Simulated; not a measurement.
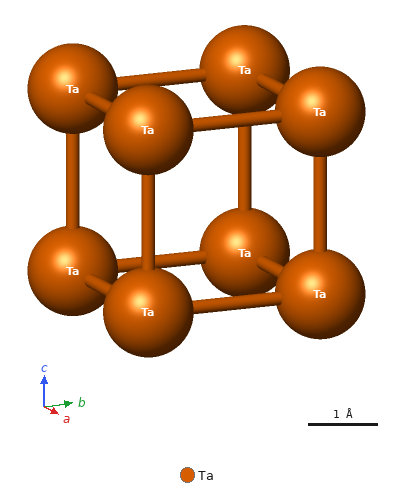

Fig. 1: The structure as given in the input (ball-and-stick view of the cell of the calculation, seen slightly off an axis). Near neighbours in the crystal (not all of them lie inside the picture): Ta has 6 Ta at 2.74 Å.

# Single-point calculation of Ta

- system: Ta (Pm-3m, 1 atom in the cell)
- method: DFT, PBE, norm-conserving pseudopotentials, the program's default files, scalar-relativistic, no spin polarisation

It belongs to a series of runs on one base structure; here: volume scaled by 1, norm-conserving files.

Log
```
Engine: dft, x86_64-unknown-linux-gnu
Pseudopotentials: kind: nc
Pseudopotential: Ta, nc, valence charge 27, recommended cutoff 1000 eV (normal), Ta.nc.paw
Functional definition: PBE
  parameter kappa = 0.804
  parameter beta = 0.06672455060314922
  exchange = pbe_x(kappa = kappa, mu = beta*pi^2/3)
  correlation = pbe_c(beta = beta)
Crystal: 1 atoms, lattice volume = 20.682 Å³
Basis set: ecut = 1000 eV, 1503 PW (Γ), exchange–correlation on 60×60×60 points (8 copies of the dense FFT grid, shifted against one another)
Bands: 18, of which v1, the nominal top of the filled ones, is band 14 counted from 1 (13 counted from 0)
Symmetry: 48 space group operations
Space group: Pm-3m (ITA 221), of the structure as read, at distance tolerance 2.7e-5 Å
k-points: 120 of 2744
Non-local potential: Ta, projectors of the file, l = 0: 2, l = 1: 2, l = 2: 2, l = 3: 2
Initial density: superposition of atomic densities (chi_scale 0.1, normalization cell)
Initial wavefunctions: pseudopotential atomic-orbital guess
Functional: x = pbe(κ = 0.804, μ = 0.2195149727645171), c = pbe(β = 0.06672455060314922)
SCF iter   1: F=—  HF=-8065.900860 eV  |F-HF|=—  |Δ(HF+E_count)|=         —  Δρ=4.24e-2  dr2=2.63e-1  ethr=3.10e-3  ⟨swp⟩=5.0  Hψ=9306  notcnv=0
preconditioner: auto → none  [metal: Δε(μ)=0.017 eV  Ē_g=24.017 eV  σ=0.080 eV  W_gap=0.05  n_scr=6 (ndim 8)  ℏωp=40.8 eV  f_vac=0.000  D(μ)=1.26/eV (n_scr^D=18)  sad-step TF]
SCF iter   2: F=—  HF=-8065.854088 eV  |F-HF|=—  |Δ(HF+E_count)|=   4.68e-2  Δρ=2.53e-2  dr2=8.92e-2  ethr=9.75e-4  ⟨swp⟩=2.0  Hψ=3613  notcnv=0  defer=10
SCF iter   3: F=—  HF=-8065.838730 eV  |F-HF|=—  |Δ(HF+E_count)|=   1.54e-2  Δρ=2.52e-3  dr2=1.03e-3  ethr=3.30e-4  ⟨swp⟩=2.9  Hψ=4177  notcnv=0  defer=10
SCF iter   4: F=—  HF=-8065.838491 eV  |F-HF|=—  |Δ(HF+E_count)|=   2.39e-4  Δρ=4.47e-4  dr2=7.26e-6  ethr=3.82e-6  ⟨swp⟩=2.0  Hψ=3708  notcnv=0  defer=10
SCF iter   5: F=—  HF=-8065.838478 eV  |F-HF|=—  |Δ(HF+E_count)|=   1.33e-5  Δρ=2.71e-5  dr2=7.18e-8  ethr=3.70e-10  ⟨swp⟩=5.8  Hψ=13065  notcnv=0
SCF iter   6: F=-8065.838478 eV  HF=-8065.838478 eV  |F-HF|=2.66e-10  |Δ(HF+E_count)|=   8.96e-9  Δρ=3.32e-6  dr2=3.05e-10  ethr=2.66e-10  ⟨swp⟩=3.0  Hψ=8250  notcnv=0
SCF 1 converged in 6 iterations: F = -8065.838478 eV  dr2 = 3.05e-10
```

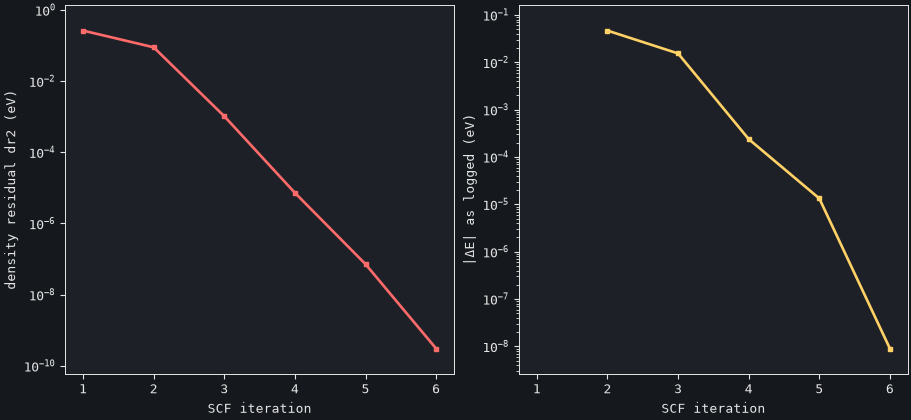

Fig. 2: Convergence of the self-consistent field: density residual dr2 and size of the energy change against the SCF iteration. The residual falls at every step.

```
SCF converged after 6 iterations
Free energy (F): -8065.838478 eV
Harris-Foulkes:  -8065.838478 eV  (|F-HF|=2.66e-10)
Internal energy: -8065.809594 eV  (E = F + TS)
E sigma→0 (E₀):  -8065.824036 eV
Entropy (-TS):   -0.028884 eV (-28.884 meV/atom)
Fermi energy:    22.970144 eV
--- Per-component energies (eV) ---
  E_band       = 3.858460
  E_kinetic    = 3554.636366
  E_local      = -5231.318639  (includes V_loc(G=0)·N_el)
  E_nonlocal   = -1655.730026
  E_hartree    = 2030.984591
  E_xc         = -1339.076296
  E_vxc        = -725.697946  (∫ρ·V_xc dr)
  E_ewald      = -5425.305590
  E_smearing   = -0.028884  (= −TS)
  E_closure    = -0.000000  (closes the sum)
  Σ components = -8065.838478   (vs F -8065.838478, Δ=0.00e0)
--- Forces (eV/Å), atoms counted from 1 ---
  atom   1  Ta     0.00000000    -0.00000000    -0.00000000
  max |Σ_I F_I| component: 4.36e-31 eV/Å
--- Stress (GPa, compression-positive) ---
       -0.102256       0.000000      -0.000000
        0.000000      -0.102256       0.000000
       -0.000000       0.000000      -0.102256
  P = ⅓ Tr σ = -0.1023 GPa (-1.023 kbar)
--- Band table (eV; the first three rows and the last of 120) ---
  k-point 0: bands = ["-44.4958", "-10.4432", "-10.4432", "-10.4432", "3.7849", "3.7849", "3.7849", "3.7874", "3.8517", "3.8517", "3.8517", "15.7268", "20.3730", "20.3730", "29.0563", "29.0563", "29.0563", "37.2338"]
  k-point 1: bands = ["-44.4916", "-10.5055", "-10.4380", "-10.4380", "3.7840", "3.7862", "3.7862", "3.7869", "3.8472", "3.8526", "3.8526", "15.8803", "20.4148", "20.5292", "28.7735", "28.7735", "29.0753", "36.4225"]
  k-point 2: bands = ["-44.4800", "-10.6773", "-10.4233", "-10.4233", "3.7814", "3.7856", "3.7895", "3.7895", "3.8351", "3.8551", "3.8551", "16.3094", "20.5344", "20.9813", "28.0816", "28.0816", "29.1287", "34.8796"]
  k-point 119: bands = ["-44.2484", "-11.3081", "-11.3081", "-11.3081", "3.7488", "3.8127", "3.8127", "3.8127", "3.8300", "3.8300", "3.8300", "20.6808", "20.6808", "20.6808", "30.4780", "31.8281", "31.8281", "34.2879"]
```

The run was set up as follows.

Input file
```yaml
crystal:
  lattice:
    - [2.744921944, 0.0, 0.0]
    - [0.0, 2.744921944, 0.0]
    - [0.0, 0.0, 2.744921944]
  atoms:
    - { symbol: Ta, position: [0.0, 0.0, 0.0] }
kpoints:
  mp_grid: { grid: [14, 14, 14] }
scf:
  occupations: { method: fermi_dirac, width: 0.08 }
hamiltonian:
  xc: pbe
  pseudopotentials: { kind: nc }
output:
  forces: true
  stress: true
  eigenvalues: true
```

Launched with:
```bash
dft run input.yaml --threads 1 --pin off --max-ram 2048MiB --backend cpu --events-out ev --progress --plain --runs-dir out
```

Results in brief

- outcome: converged
- space group (tolerance 0.01 Å): Pm-3m (221)
- electrons treated: 27
- free energy: −8065.8385 eV
- Fermi energy: 22.970 eV
- pressure: −0.10 GPa
- largest force (length of the vector): under 0.001 eV/Å
- hardware: 1 thread of Intel Xeon (Sapphire Rapids), 64 GiB of memory available, shared host
- wall time: 4.1 s
- peak memory: 0.35 GiB

Notes

Spin–orbit coupling is left out, which matters for Ta.
